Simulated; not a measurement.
## Single-point calculation of C

The run: single-point calculation of C (P1, 6 atoms in the cell). Method and program: DFT PBE, scalar-relativistic, plane waves, PAW, no spin polarisation.

The structure was made by a generator, so it may or may not be a known phase. Figures and captions count atoms from 1; the log counts them from 0 in places.

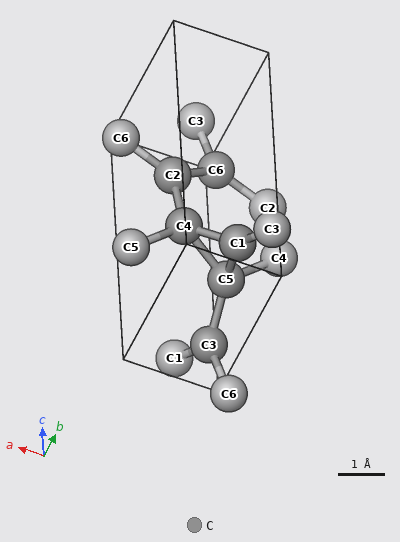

**Figure 1.** The structure as given in the input (ball-and-stick view of the cell of the calculation, seen at an oblique angle; neighbours outside the cell are drawn fainter; atoms are numbered from 1 in the order of the input).

Input file
```yaml
crystal:
  lattice:
    - [2.5692036545, 0.0, 0.0]
    - [0.8605875209, 3.7251453195, 0.0]
    - [0.3496596887, 1.5501859856, 5.2256645416]
  atoms:
    - { symbol: C, position: [0.2891017699, 0.7858511757, 0.2185054635] }
    - { symbol: C, position: [0.6259038468, 0.3610809717, 0.6910451725] }
    - { symbol: C, position: [0.1884870908, 0.1564080617, 0.1026329324] }
    - { symbol: C, position: [0.6195186023, 0.4720692797, 0.4081695141] }
    - { symbol: C, position: [0.1632393642, 0.422723474, 0.2603549925] }
    - { symbol: C, position: [0.1137493262, 0.3018670373, 0.819291925] }
basis:
  ecutwfc: 420
kpoints:
  mp_grid: { grid: [6, 6, 4] }
hamiltonian:
  xc: pbe
scf:
  occupations: { method: gaussian, width: 0.1 }
  lower_state_search: "off"
output:
  forces: true
  stress: true
  eigenvalues: true
```

Command:
```bash
dft run input.yaml --threads 1 --pin off --max-ram 2048MiB --backend cpu --events-out ev --progress --plain --runs-dir out
```

What the program printed
```
Engine: dft, x86_64-unknown-linux-gnu
Pseudopotentials: kind: paw
Pseudopotential: C, paw, valence charge 4, recommended cutoff 420 eV (normal), C.paw
Functional definition: PBE
  parameter kappa = 0.804
  parameter beta = 0.06672455060314922
  exchange = pbe_x(kappa = kappa, mu = beta*pi^2/3)
  correlation = pbe_c(beta = beta)
Crystal: 6 atoms, lattice volume = 50.013 Å³
Basis set: ecut = 420 eV, 979 PW (Γ), exchange–correlation on 36×54×80 points (8 copies of the dense FFT grid, shifted against one another)
Bands: 18, of which v1, the nominal top of the filled ones, is band 12 counted from 1 (11 counted from 0)
Symmetry: 1 space group operations
Space group: P1 (ITA 1), of the structure as read, at distance tolerance 3.7e-5 Å
k-points: 76 of 144 (time reversal used)
Non-local potential: C, projectors of the file, l = 0: 2, l = 1: 2, l = 2: 1
PAW form: soft (Blöchl's): semilocal exchange-correlation on the pseudo side does not see the compensation charge
PAW one-centre angular grid: C, 110 points (default); XC on 64 Gauss nodes
Initial density: superposition of atomic densities (neutral atoms: chi_scale 0, normalization atom), corrected by the library's trained network
Initial wavefunctions: pseudopotential atomic-orbital guess
Functional: x = pbe(κ = 0.804, μ = 0.2195149727645171), c = pbe(β = 0.06672455060314922)
SCF iter   1: F=—  HF=-1500.999851 eV  |F-HF|=—  |Δ(HF+E_count)|=         —  Δρ=1.51e-2  dr2=1.38e-1  ethr=1.77e-3  ⟨swp⟩=6.4  Hψ=7170  notcnv=0
preconditioner: auto → Kerker (q_TF=auto, 2.414 Å⁻¹)  [metal: Δε(μ)=0.072 eV  Ē_g=14.989 eV  σ=0.100 eV  W_gap=0.39  n_scr=10 (ndim 8)  ℏωp=25.7 eV  f_vac=0.065  D(μ)=0.16/eV (n_scr^D=0)]
SCF iter   2: F=—  HF=-1500.976862 eV  |F-HF|=—  |Δ(HF+E_count)|=   2.30e-2  Δρ=8.36e-3  dr2=3.31e-2  ethr=5.74e-4  ⟨swp⟩=1.0  Hψ=1976  notcnv=0  defer=2
SCF iter   3: F=—  HF=-1500.969640 eV  |F-HF|=—  |Δ(HF+E_count)|=   7.22e-3  Δρ=2.44e-3  dr2=3.90e-3  ethr=1.38e-4  ⟨swp⟩=2.8  Hψ=2096  notcnv=0  defer=2
SCF iter   4: F=—  HF=-1500.969119 eV  |F-HF|=—  |Δ(HF+E_count)|=   5.22e-4  Δρ=8.14e-4  dr2=3.79e-4  ethr=1.62e-5  ⟨swp⟩=2.5  Hψ=2212  notcnv=0  defer=2
SCF iter   5: F=—  HF=-1500.969163 eV  |F-HF|=—  |Δ(HF+E_count)|=   4.47e-5  Δρ=3.29e-4  dr2=8.31e-5  ethr=1.58e-6  ⟨swp⟩=2.6  Hψ=2154  notcnv=0  defer=2
SCF iter   6: F=—  HF=-1500.969186 eV  |F-HF|=—  |Δ(HF+E_count)|=   2.33e-5  Δρ=1.62e-4  dr2=1.89e-5  ethr=3.46e-7  ⟨swp⟩=2.4  Hψ=2068  notcnv=0  defer=53
SCF iter   7: F=—  HF=-1500.969189 eV  |F-HF|=—  |Δ(HF+E_count)|=   2.67e-6  Δρ=5.37e-5  dr2=3.15e-6  ethr=7.86e-8  ⟨swp⟩=2.6  Hψ=2114  notcnv=0  defer=56
SCF iter   8: F=—  HF=-1500.969191 eV  |F-HF|=—  |Δ(HF+E_count)|=   1.59e-6  Δρ=1.58e-5  dr2=2.64e-7  ethr=1.31e-8  ⟨swp⟩=2.5  Hψ=2065  notcnv=0  defer=56
SCF iter   9: F=-1500.969191 eV  HF=-1500.969191 eV  |F-HF|=9.07e-9  |Δ(HF+E_count)|=   1.53e-7  Δρ=5.05e-6  dr2=2.02e-8  ethr=4.17e-10  ⟨swp⟩=10.4  Hψ=6798  notcnv=0
SCF 1 converged in 9 iterations: F = -1500.969191 eV  dr2 = 2.02e-8
  greatest PAW one-centre occupation: 0.677 electrons in one spin orbital (limit 2), on the C atom at site 0 (counted from 0), in its partial waves of l = 0
SCF converged after 9 iterations
Free energy (F): -1500.969191 eV
Harris-Foulkes:  -1500.969191 eV  (|F-HF|=9.07e-9)
Internal energy: -1500.968148 eV  (E = F + TS)
E sigma→0 (E₀):  -1500.968669 eV
Entropy (-TS):   -0.001043 eV (-0.174 meV/atom)
Fermi energy:    7.579354 eV
--- Per-component energies (eV) ---
  E_band       = -30.949288
  E_kinetic    = 543.690413
  E_local      = -877.106231  (includes V_loc(G=0)·N_el)
  E_nonlocal   = 162.078304
  E_hartree    = 268.044792
  E_xc         = -287.249010
  E_vxc        = -355.797171  (∫ρ·V_xc dr)
  E_paw        = -595.313928  (= ΣΔE_a)
  E_vpaw       = -39.905474  (= ΣTr[D̂ρ^β])
  E_aug_tail   = 0.000045  (compensation charges beyond the density's cutoff)
  E_ewald      = -715.112535
  E_smearing   = -0.001043  (= −TS)
  E_closure    = -0.000000  (closes the sum)
  Σ components = -1500.969191   (vs F -1500.969191, Δ=0.00e0)
--- Forces (eV/Å), atoms counted from 1 ---
  atom   1  C     -0.02369023    -0.03433710    -0.00359617
  atom   2  C      0.20508665     0.00527973    -0.04851118
  atom   3  C     -0.00048618     0.03090599    -0.00776640
  atom   4  C      0.03244666    -0.00826111     0.04806977
  atom   5  C     -0.01729221     0.00745396    -0.02454756
  atom   6  C     -0.19605133    -0.00104486     0.03623883
  max |Σ_I F_I| component: 1.13e-4 eV/Å
--- Stress (GPa, compression-positive) ---
        0.461419       0.103496      -0.346534
        0.103498      -0.177122      -0.122931
       -0.346534      -0.122934      -0.224503
  P = ⅓ Tr σ = 0.0199 GPa (0.199 kbar)
--- Band table (eV; the first three rows and the last of 76) ---
  k-point 0: bands = ["-12.8267", "-9.2292", "-7.5524", "-3.1568", "-3.0222", "1.3376", "1.4985", "2.1184", "3.2090", "3.6545", "5.3613", "6.4027", "10.5346", "11.8352", "12.2287", "14.2419", "15.5963", "16.7988"]
  k-point 1: bands = ["-12.7289", "-9.8578", "-6.6629", "-3.4071", "-2.9494", "0.4825", "1.7120", "2.0741", "3.3017", "4.4253", "4.7179", "6.4404", "10.7365", "12.3964", "12.9164", "14.1342", "15.1776", "16.2501"]
  k-point 2: bands = ["-12.6127", "-10.3010", "-5.8368", "-3.6999", "-2.9636", "-0.2313", "1.8238", "2.7942", "3.1079", "3.6197", "5.1811", "6.4982", "10.9618", "12.9397", "13.7256", "14.0679", "14.8505", "15.7643"]
  k-point 75: bands = ["-9.4531", "-7.5741", "-6.7095", "-5.2331", "-4.0944", "-0.8627", "-0.4893", "-0.1531", "1.4801", "3.6372", "5.2133", "6.8910", "8.1566", "8.9823", "13.5241", "14.7425", "16.1555", "17.0524"]
```

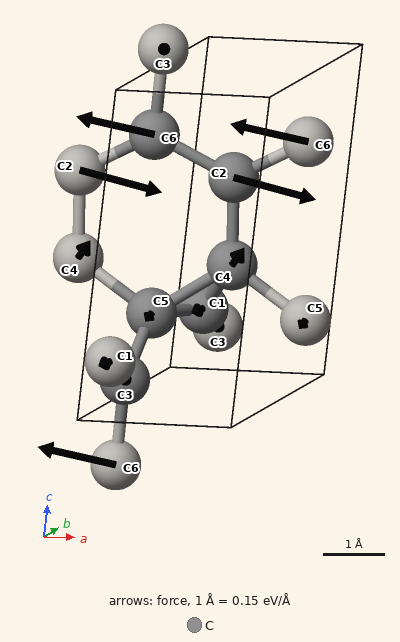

**Figure 2.** Forces on the atoms as black arrows (ball-and-stick view of the cell of the calculation, seen slightly off an axis; neighbours outside the cell are drawn fainter; atoms are numbered from 1 in the order of the input). The largest act on C2 (0.21 eV/Å); C6 (0.20 eV/Å). The geometry is not a stationary point of this energy.

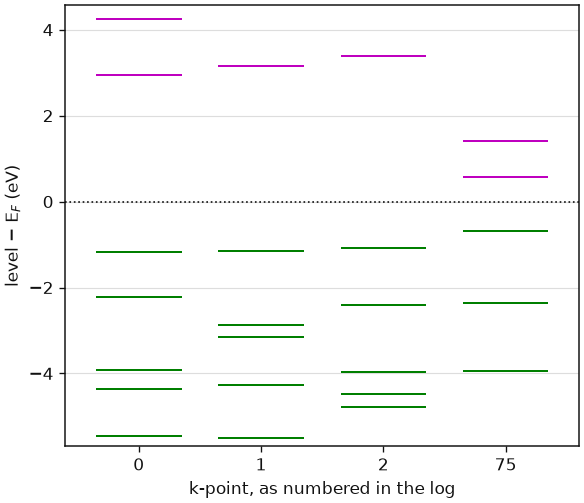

**Figure 3.** Kohn–Sham levels near the Fermi level (dotted) at the few k-points that the log prints; levels within 0.02 eV of each other stand side by side. The system is metallic on the full mesh.

Summary

| quantity | value |
| --- | --- |
| outcome | converged |
| space group (tolerance 0.01 Å) | P1 (1) |
| electrons treated | 24 |
| free energy | −1500.9692 eV |
| Fermi energy | 7.579 eV |
| gap on the k-point mesh | none (metallic) |
| pressure | 0.02 GPa |
| largest force (length of the vector) | 0.211 eV/Å |
| hardware | 1 thread of AMD EPYC (Zen 5), 192 GiB of memory available, shared host |
| wall time | 2.8 s |
| peak memory | 0.38 GiB |
